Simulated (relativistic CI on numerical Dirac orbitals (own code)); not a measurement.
## Pd⁴⁺: relativistic CI calculation

Pd⁴⁺. Computed at this level: Dirac-Coulomb-Breit CI, KLI orbitals optimised for each configuration, model QED (radiative potential, 1s self-energy scaled to tabulated hydrogen-like ionisation energies), multiplet model of core-to-valence dipole absorption in a parametric crystal field (relativistic CI on numerical Dirac orbitals, in-house).

**Input file**
```
atom Pd  Z=46  charge=4  electrons=42
nucleus A=106  rms_radius_fm=4.5318
hamiltonian dirac-coulomb  breit=on  qed=on  c_scale=1
orbitals kli  potential=per-configuration
slater_scale 1
correlation none
mixing on
configurations
  [Kr] 4d6
  [He] 2s2 2p5 3s2 3p6 3d10 4s2 4p6 4d7
end
absorption L2,3 T=80 lorentz=1.6 gauss=0.5
crystal_field D3d 10Dq=32350 Dsigma=-860 Dtau=180
```

The program writes its results to a structured record and prints no log; tables and figures of this report are taken from that record.

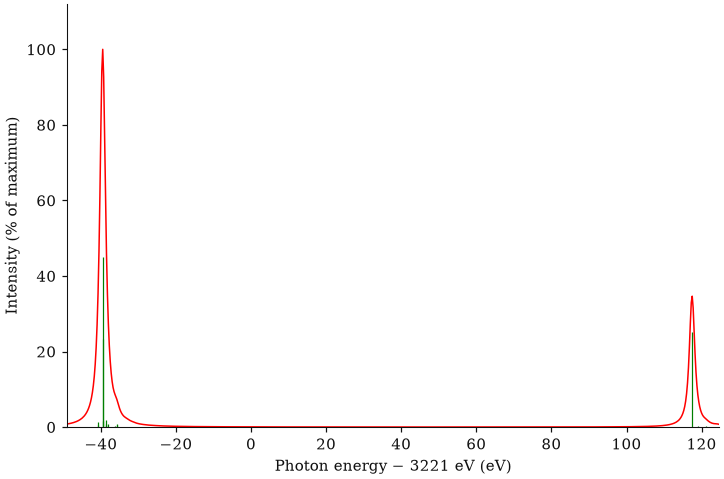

L₂,₃ X-ray absorption of Pd⁴⁺ (palladium, Z = 46), [Kr] 4d⁶, in a field of D3d symmetry with 10Dq = 32,350, Dσ = −860, Dτ = 180 cm⁻¹. Sticks are the strongest transitions, on a scale of their own. Multiplet model: relativistic Dirac–Coulomb–Breit theory, one configuration a step, Slater integrals scaled by 1, 80 K, Voigt broadening (Lorentzian 1.6 eV, Gaussian 0.5 eV full widths), computed with a radial Dirac CI code. The main maxima lie at 3181.5 eV (100) and 3338.5 eV (35), heights in % of the largest; the centroid is at 3220.8 eV. The lower edge holds 0.75 of the intensity (branching ratio, edges parted at 3267 eV), and the core spin-orbit splitting of the orbitals is 162 eV. The ground state has S = 0.06.

**Results in brief**

```
quantity                      value
 outcome                  converged
hardware  1 CPU thread, shared host
CPU time                     0.54 s
```

**Remarks**

Caveats: free-ion energies, so absolute edge positions are off by a few eV from solids.
